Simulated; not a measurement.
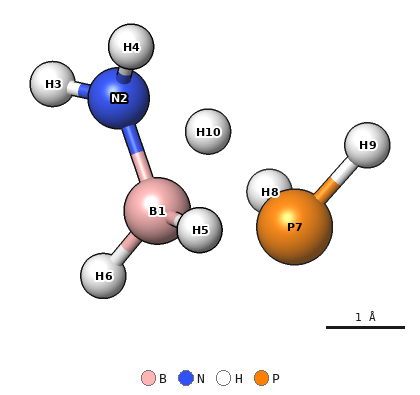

Fig. 1: The starting structure (ball-and-stick view, seen at a tilt; atoms are numbered from 1 in the order of the input).

## BPNH₇: molecular dynamics (part 1 of 3)

BPNH₇, computed with RKS PBE/6-31G*.

It belongs to a series of runs on one base structure; here: dynamics from the highest image of the converged band. Figures and captions count atoms from 1; the log counts them from 0 in places.

Input file:
```yaml
crystal:
  periodic: [false, false, false]
  atoms:
    - { symbol: B, position_ang: [0.040249, 0.168246, 0.40307] }
    - { symbol: "N", position_ang: [-0.113545, -0.23486, 1.887213] }
    - { symbol: H, position_ang: [-0.92024, -0.786715, 2.17502] }
    - { symbol: H, position_ang: [0.719114, -0.414216, 2.446343] }
    - { symbol: H, position_ang: [1.177786, 0.223411, 0.001506] }
    - { symbol: H, position_ang: [-0.827981, -0.236566, -0.332213] }
    - { symbol: P, position_ang: [-0.437397, 2.339269, 0.281917] }
    - { symbol: H, position_ang: [-1.702197, 2.598581, 0.912425] }
    - { symbol: H, position_ang: [0.336203, 3.066494, 1.249987] }
    - { symbol: H, position_ang: [-0.362693, 1.134655, 1.501332] }
basis:
  gaussian: { orbitals: "6-31G*" }
hamiltonian:
  xc: pbe
md:
  timestep: 0.5
  n_steps: 200
  ensemble: nve
  temperature: 300.0
  initial_velocities: maxwell_boltzmann
  seed: 8948
```

Hardware: 1 thread of Arm Neoverse V1, 24 GiB of memory available, shared host.

Command:
```bash
dft run input.yaml --threads 1 --pin off --max-ram 2048MiB --backend cpu --events-out ev --progress --plain --runs-dir out
```

Log:
```
Engine: dft, aarch64-unknown-linux-gnu
Functional definition: PBE
  parameter kappa = 0.804
  parameter beta = 0.06672455060314922
  exchange = pbe_x(kappa = kappa, mu = beta*pi^2/3)
  correlation = pbe_c(beta = beta)
855 factors; their error is unknown
mean field evaluation 1: about -11553.1664 eV, gradient 5.4e1 eV
mean field evaluation 2: about -11532.2792 eV, gradient 1.0e2 eV
mean field evaluation 4: about -11559.3794 eV, gradient 6.2e0 eV
mean field evaluation 8: about -11559.5192 eV, gradient 4.2e-2 eV
mean field evaluation 16: about -11559.4785 eV, gradient 1.1e-4 eV
mean field -11559.47851583 eV, -424.8030001610 hartree, gradient 1.5e-5 eV, S^2 0.000000; 0 other end points of the search recorded, 0 dependent functions left out
the calculation of the forces begins
reference -11559.47854654 eV, -424.8030012893 hartree; 17, 17 occupied and 46, 46 virtual orbitals, 855 factors
md step     0: t =     0.00 fs  T =   300.0 K  F+E_penalty+E_count = -11559.47851583 eV  E_kin = 0.310224 eV  conserved = -11559.16829184 eV  (26 SCF iters)
these checks for a lower state are left out or cut short: starts, cluster_reference, orbital_swaps, neighbouring_geometries, increment
855 factors; their error is unknown
mean field -11559.47462307 eV, -424.8028571045 hartree, gradient 1.5e-5 eV, S^2 0.000000; 0 other end points of the search recorded, 0 dependent functions left out
the calculation of the forces begins
reference -11559.47465378 eV, -424.8028582332 hartree; 17, 17 occupied and 46, 46 virtual orbitals, 855 factors
md step     1: t =     0.50 fs  T =   296.3 K  F+E_penalty+E_count = -11559.47462307 eV  E_kin = 0.306360 eV  conserved = -11559.16826306 eV  (28 SCF iters)
[... from here on the SCF iterations and repeated set-up lines of each step are left out, up to the last step ...]
md step     2: t =     1.00 fs  T =   285.6 K  F+E_penalty+E_count = -11559.46352594 eV  E_kin = 0.295366 eV  conserved = -11559.16815991 eV  (28 SCF iters)
md step     3: t =     1.50 fs  T =   269.7 K  F+E_penalty+E_count = -11559.44688419 eV  E_kin = 0.278872 eV  conserved = -11559.16801240 eV  (28 SCF iters)
md step     4: t =     2.00 fs  T =   250.6 K  F+E_penalty+E_count = -11559.42704112 eV  E_kin = 0.259176 eV  conserved = -11559.16786541 eV  (28 SCF iters)
md step     5: t =     2.50 fs  T =   230.7 K  F+E_penalty+E_count = -11559.40633488 eV  E_kin = 0.238578 eV  conserved = -11559.16775736 eV  (28 SCF iters)
md step     6: t =     3.00 fs  T =   211.6 K  F+E_penalty+E_count = -11559.38649675 eV  E_kin = 0.218791 eV  conserved = -11559.16770547 eV  (28 SCF iters)
md step     7: t =     3.50 fs  T =   194.1 K  F+E_penalty+E_count = -11559.36838359 eV  E_kin = 0.200683 eV  conserved = -11559.16770056 eV  (28 SCF iters)
md step     8: t =     4.00 fs  T =   178.3 K  F+E_penalty+E_count = -11559.35210950 eV  E_kin = 0.184392 eV  conserved = -11559.16771777 eV  (28 SCF iters)
md step     9: t =     4.50 fs  T =   164.1 K  F+E_penalty+E_count = -11559.33742253 eV  E_kin = 0.169690 eV  conserved = -11559.16773231 eV  (28 SCF iters)
md step    10: t =     5.00 fs  T =   151.2 K  F+E_penalty+E_count = -11559.32408822 eV  E_kin = 0.156358 eV  conserved = -11559.16773041 eV  (28 SCF iters)
md step    11: t =     5.50 fs  T =   139.6 K  F+E_penalty+E_count = -11559.31210770 eV  E_kin = 0.144395 eV  conserved = -11559.16771297 eV  (28 SCF iters)
md step    12: t =     6.00 fs  T =   129.6 K  F+E_penalty+E_count = -11559.30172048 eV  E_kin = 0.134031 eV  conserved = -11559.16768949 eV  (28 SCF iters)
md step    13: t =     6.50 fs  T =   121.4 K  F+E_penalty+E_count = -11559.29325801 eV  E_kin = 0.125585 eV  conserved = -11559.16767333 eV  (28 SCF iters)
md step    14: t =     7.00 fs  T =   115.3 K  F+E_penalty+E_count = -11559.28694306 eV  E_kin = 0.119269 eV  conserved = -11559.16767398 eV  (28 SCF iters)
md step    15: t =     7.50 fs  T =   111.3 K  F+E_penalty+E_count = -11559.28273976 eV  E_kin = 0.115046 eV  conserved = -11559.16769396 eV  (28 SCF iters)
md step    16: t =     8.00 fs  T =   108.9 K  F+E_penalty+E_count = -11559.28031919 eV  E_kin = 0.112593 eV  conserved = -11559.16772658 eV  (29 SCF iters)
md step    17: t =     8.50 fs  T =   107.7 K  F+E_penalty+E_count = -11559.27916861 eV  E_kin = 0.111411 eV  conserved = -11559.16775743 eV  (29 SCF iters)
md step    18: t =     9.00 fs  T =   107.4 K  F+E_penalty+E_count = -11559.27881653 eV  E_kin = 0.111047 eV  conserved = -11559.16776977 eV  (27 SCF iters)
md step    19: t =     9.50 fs  T =   107.7 K  F+E_penalty+E_count = -11559.27908780 eV  E_kin = 0.111335 eV  conserved = -11559.16775284 eV  (29 SCF iters)
md step    20: t =    10.00 fs  T =   108.8 K  F+E_penalty+E_count = -11559.28026091 eV  E_kin = 0.112551 eV  conserved = -11559.16771009 eV  (29 SCF iters)
md step    21: t =    10.50 fs  T =   111.5 K  F+E_penalty+E_count = -11559.28300594 eV  E_kin = 0.115345 eV  conserved = -11559.16766132 eV  (29 SCF iters)
md step    22: t =    11.00 fs  T =   116.5 K  F+E_penalty+E_count = -11559.28806976 eV  E_kin = 0.120433 eV  conserved = -11559.16763669 eV  (28 SCF iters)
md step    23: t =    11.50 fs  T =   123.9 K  F+E_penalty+E_count = -11559.29581549 eV  E_kin = 0.128155 eV  conserved = -11559.16766081 eV  (28 SCF iters)
md step    24: t =    12.00 fs  T =   133.6 K  F+E_penalty+E_count = -11559.30585152 eV  E_kin = 0.138114 eV  conserved = -11559.16773766 eV  (28 SCF iters)
md step    25: t =    12.50 fs  T =   144.2 K  F+E_penalty+E_count = -11559.31697520 eV  E_kin = 0.149129 eV  conserved = -11559.16784625 eV  (28 SCF iters)
md step    26: t =    13.00 fs  T =   154.3 K  F+E_penalty+E_count = -11559.32749580 eV  E_kin = 0.159545 eV  conserved = -11559.16795048 eV  (28 SCF iters)
md step    27: t =    13.50 fs  T =   162.2 K  F+E_penalty+E_count = -11559.33578780 eV  E_kin = 0.167771 eV  conserved = -11559.16801662 eV  (28 SCF iters)
md step    28: t =    14.00 fs  T =   167.1 K  F+E_penalty+E_count = -11559.34081272 eV  E_kin = 0.172786 eV  conserved = -11559.16802707 eV  (28 SCF iters)
md step    29: t =    14.50 fs  T =   168.7 K  F+E_penalty+E_count = -11559.34239511 eV  E_kin = 0.174410 eV  conserved = -11559.16798528 eV  (28 SCF iters)
md step    30: t =    15.00 fs  T =   167.6 K  F+E_penalty+E_count = -11559.34117845 eV  E_kin = 0.173268 eV  conserved = -11559.16791016 eV  (28 SCF iters)
md step    31: t =    15.50 fs  T =   164.9 K  F+E_penalty+E_count = -11559.33832894 eV  E_kin = 0.170500 eV  conserved = -11559.16782859 eV  (28 SCF iters)
md step    32: t =    16.00 fs  T =   161.8 K  F+E_penalty+E_count = -11559.33511729 eV  E_kin = 0.167352 eV  conserved = -11559.16776537 eV  (28 SCF iters)
md step    33: t =    16.50 fs  T =   159.4 K  F+E_penalty+E_count = -11559.33252550 eV  E_kin = 0.164789 eV  conserved = -11559.16773699 eV  (30 SCF iters)
md step    34: t =    17.00 fs  T =   157.9 K  F+E_penalty+E_count = -11559.33098947 eV  E_kin = 0.163242 eV  conserved = -11559.16774722 eV  (30 SCF iters)
md step    35: t =    17.50 fs  T =   157.2 K  F+E_penalty+E_count = -11559.33034518 eV  E_kin = 0.162559 eV  conserved = -11559.16778617 eV  (29 SCF iters)
md step    36: t =    18.00 fs  T =   156.8 K  F+E_penalty+E_count = -11559.32998978 eV  E_kin = 0.162157 eV  conserved = -11559.16783306 eV  (29 SCF iters)
md step    37: t =    18.50 fs  T =   156.0 K  F+E_penalty+E_count = -11559.32920545 eV  E_kin = 0.161342 eV  conserved = -11559.16786391 eV  (28 SCF iters)
md step    38: t =    19.00 fs  T =   154.4 K  F+E_penalty+E_count = -11559.32752873 eV  E_kin = 0.159666 eV  conserved = -11559.16786233 eV  (29 SCF iters)
md step    39: t =    19.50 fs  T =   152.0 K  F+E_penalty+E_count = -11559.32500683 eV  E_kin = 0.157180 eV  conserved = -11559.16782660 eV  (29 SCF iters)
md step    40: t =    20.00 fs  T =   149.4 K  F+E_penalty+E_count = -11559.32221344 eV  E_kin = 0.154440 eV  conserved = -11559.16777305 eV  (29 SCF iters)
md step    41: t =    20.50 fs  T =   147.2 K  F+E_penalty+E_count = -11559.31999452 eV  E_kin = 0.152267 eV  conserved = -11559.16772712 eV  (29 SCF iters)
md step    42: t =    21.00 fs  T =   146.4 K  F+E_penalty+E_count = -11559.31907994 eV  E_kin = 0.151372 eV  conserved = -11559.16770816 eV  (29 SCF iters)
md step    43: t =    21.50 fs  T =   147.1 K  F+E_penalty+E_count = -11559.31979702 eV  E_kin = 0.152081 eV  conserved = -11559.16771591 eV  (29 SCF iters)
md step    44: t =    22.00 fs  T =   149.3 K  F+E_penalty+E_count = -11559.32207843 eV  E_kin = 0.154348 eV  conserved = -11559.16773082 eV  (29 SCF iters)
md step    45: t =    22.50 fs  T =   152.8 K  F+E_penalty+E_count = -11559.32576284 eV  E_kin = 0.158036 eV  conserved = -11559.16772672 eV  (29 SCF iters)
md step    46: t =    23.00 fs  T =   157.9 K  F+E_penalty+E_count = -11559.33099752 eV  E_kin = 0.163310 eV  conserved = -11559.16768757 eV  (29 SCF iters)
md step    47: t =    23.50 fs  T =   165.2 K  F+E_penalty+E_count = -11559.33849457 eV  E_kin = 0.170878 eV  conserved = -11559.16761659 eV  (29 SCF iters)
md step    48: t =    24.00 fs  T =   176.0 K  F+E_penalty+E_count = -11559.34949606 eV  E_kin = 0.181961 eV  conserved = -11559.16753460 eV  (29 SCF iters)
md step    49: t =    24.50 fs  T =   191.5 K  F+E_penalty+E_count = -11559.36546587 eV  E_kin = 0.197995 eV  conserved = -11559.16747084 eV  (29 SCF iters)
md step    50: t =    25.00 fs  T =   212.9 K  F+E_penalty+E_count = -11559.38764745 eV  E_kin = 0.220196 eV  conserved = -11559.16745097 eV  (30 SCF iters)
md step    51: t =    25.50 fs  T =   241.0 K  F+E_penalty+E_count = -11559.41667091 eV  E_kin = 0.249184 eV  conserved = -11559.16748649 eV  (30 SCF iters)
md step    52: t =    26.00 fs  T =   275.4 K  F+E_penalty+E_count = -11559.45237097 eV  E_kin = 0.284803 eV  conserved = -11559.16756823 eV  (30 SCF iters)
md step    53: t =    26.50 fs  T =   315.5 K  F+E_penalty+E_count = -11559.49391476 eV  E_kin = 0.326249 eV  conserved = -11559.16766571 eV  (30 SCF iters)
md step    54: t =    27.00 fs  T =   360.2 K  F+E_penalty+E_count = -11559.54023881 eV  E_kin = 0.372503 eV  conserved = -11559.16773600 eV  (30 SCF iters)
md step    55: t =    27.50 fs  T =   409.0 K  F+E_penalty+E_count = -11559.59065451 eV  E_kin = 0.422911 eV  conserved = -11559.16774375 eV  (30 SCF iters)
md step    56: t =    28.00 fs  T =   461.9 K  F+E_penalty+E_count = -11559.64532632 eV  E_kin = 0.477640 eV  conserved = -11559.16768627 eV  (30 SCF iters)
md step    57: t =    28.50 fs  T =   519.9 K  F+E_penalty+E_count = -11559.70526604 eV  E_kin = 0.537657 eV  conserved = -11559.16760889 eV  (28 SCF iters)
md step    58: t =    29.00 fs  T =   584.2 K  F+E_penalty+E_count = -11559.77164963 eV  E_kin = 0.604058 eV  conserved = -11559.16759174 eV  (29 SCF iters)
md step    59: t =    29.50 fs  T =   654.7 K  F+E_penalty+E_count = -11559.84467953 eV  E_kin = 0.676975 eV  conserved = -11559.16770420 eV  (28 SCF iters)
md step    60: t =    30.00 fs  T =   729.8 K  F+E_penalty+E_count = -11559.92264164 eV  E_kin = 0.754684 eV  conserved = -11559.16795759 eV  (30 SCF iters)
md step    61: t =    30.50 fs  T =   806.1 K  F+E_penalty+E_count = -11560.00181921 eV  E_kin = 0.833526 eV  conserved = -11559.16829292 eV  (28 SCF iters)
md step    62: t =    31.00 fs  T =   878.9 K  F+E_penalty+E_count = -11560.07741822 eV  E_kin = 0.908804 eV  conserved = -11559.16861418 eV  (29 SCF iters)
md step    63: t =    31.50 fs  T =   944.0 K  F+E_penalty+E_count = -11560.14501911 eV  E_kin = 0.976181 eV  conserved = -11559.16883832 eV  (28 SCF iters)
md step    64: t =    32.00 fs  T =   998.9 K  F+E_penalty+E_count = -11560.20182339 eV  E_kin = 1.032895 eV  conserved = -11559.16892838 eV  (28 SCF iters)
md step    65: t =    32.50 fs  T =  1042.8 K  F+E_penalty+E_count = -11560.24720238 eV  E_kin = 1.078306 eV  conserved = -11559.16889602 eV  (27 SCF iters)
md step    66: t =    33.00 fs  T =  1077.0 K  F+E_penalty+E_count = -11560.28248834 eV  E_kin = 1.113702 eV  conserved = -11559.16878587 eV  (27 SCF iters)
md step    67: t =    33.50 fs  T =  1104.0 K  F+E_penalty+E_count = -11560.31024660 eV  E_kin = 1.141594 eV  conserved = -11559.16865265 eV  (27 SCF iters)
md step    68: t =    34.00 fs  T =  1126.4 K  F+E_penalty+E_count = -11560.33336628 eV  E_kin = 1.164821 eV  conserved = -11559.16854565 eV  (27 SCF iters)
md step    69: t =    34.50 fs  T =  1146.7 K  F+E_penalty+E_count = -11560.35423136 eV  E_kin = 1.185732 eV  conserved = -11559.16849916 eV  (27 SCF iters)
md step    70: t =    35.00 fs  T =  1165.9 K  F+E_penalty+E_count = -11560.37412394 eV  E_kin = 1.205594 eV  conserved = -11559.16852979 eV  (27 SCF iters)
md step    71: t =    35.50 fs  T =  1183.9 K  F+E_penalty+E_count = -11560.39292047 eV  E_kin = 1.224286 eV  conserved = -11559.16863427 eV  (27 SCF iters)
md step    72: t =    36.00 fs  T =  1199.5 K  F+E_penalty+E_count = -11560.40911725 eV  E_kin = 1.240330 eV  conserved = -11559.16878753 eV  (27 SCF iters)
md step    73: t =    36.50 fs  T =  1210.0 K  F+E_penalty+E_count = -11560.42021869 eV  E_kin = 1.251277 eV  conserved = -11559.16894131 eV  (27 SCF iters)
md step    74: t =    37.00 fs  T =  1213.1 K  F+E_penalty+E_count = -11560.42349723 eV  E_kin = 1.254467 eV  conserved = -11559.16903064 eV  (27 SCF iters)
md step    75: t =    37.50 fs  T =  1206.9 K  F+E_penalty+E_count = -11560.41702194 eV  E_kin = 1.248030 eV  conserved = -11559.16899159 eV  (27 SCF iters)
md step    76: t =    38.00 fs  T =  1191.3 K  F+E_penalty+E_count = -11560.40067274 eV  E_kin = 1.231880 eV  conserved = -11559.16879250 eV  (27 SCF iters)
md step    77: t =    38.50 fs  T =  1168.4 K  F+E_penalty+E_count = -11560.37667366 eV  E_kin = 1.208209 eV  conserved = -11559.16846493 eV  (28 SCF iters)
md step    78: t =    39.00 fs  T =  1142.2 K  F+E_penalty+E_count = -11560.34919710 eV  E_kin = 1.181091 eV  conserved = -11559.16810630 eV  (26 SCF iters)
md step    79: t =    39.50 fs  T =  1117.1 K  F+E_penalty+E_count = -11560.32301327 eV  E_kin = 1.155178 eV  conserved = -11559.16783477 eV  (28 SCF iters)
md step    80: t =    40.00 fs  T =  1096.7 K  F+E_penalty+E_count = -11560.30182137 eV  E_kin = 1.134100 eV  conserved = -11559.16772135 eV  (27 SCF iters)
md step    81: t =    40.50 fs  T =  1082.6 K  F+E_penalty+E_count = -11560.28721305 eV  E_kin = 1.119458 eV  conserved = -11559.16775466 eV  (28 SCF iters)
md step    82: t =    41.00 fs  T =  1074.3 K  F+E_penalty+E_count = -11560.27876989 eV  E_kin = 1.110902 eV  conserved = -11559.16786818 eV  (28 SCF iters)
md step    83: t =    41.50 fs  T =  1070.5 K  F+E_penalty+E_count = -11560.27496025 eV  E_kin = 1.106966 eV  conserved = -11559.16799401 eV  (28 SCF iters)
md step    84: t =    42.00 fs  T =  1069.5 K  F+E_penalty+E_count = -11560.27409416 eV  E_kin = 1.105999 eV  conserved = -11559.16809521 eV  (28 SCF iters)
md step    85: t =    42.50 fs  T =  1070.2 K  F+E_penalty+E_count = -11560.27485190 eV  E_kin = 1.106685 eV  conserved = -11559.16816676 eV  (28 SCF iters)
md step    86: t =    43.00 fs  T =  1071.6 K  F+E_penalty+E_count = -11560.27636047 eV  E_kin = 1.108143 eV  conserved = -11559.16821789 eV  (28 SCF iters)
md step    87: t =    43.50 fs  T =  1073.2 K  F+E_penalty+E_count = -11560.27803749 eV  E_kin = 1.109777 eV  conserved = -11559.16826074 eV  (28 SCF iters)
md step    88: t =    44.00 fs  T =  1074.5 K  F+E_penalty+E_count = -11560.27937903 eV  E_kin = 1.111072 eV  conserved = -11559.16830696 eV  (28 SCF iters)
md step    89: t =    44.50 fs  T =  1074.8 K  F+E_penalty+E_count = -11560.27975561 eV  E_kin = 1.111387 eV  conserved = -11559.16836851 eV  (28 SCF iters)
```

The PBE/6-31G* dynamics run behind this (10 atoms in its input) needed 6.3 min of wall time on one thread of Arm Neoverse V1. The machine was shared, and the program was a development build.
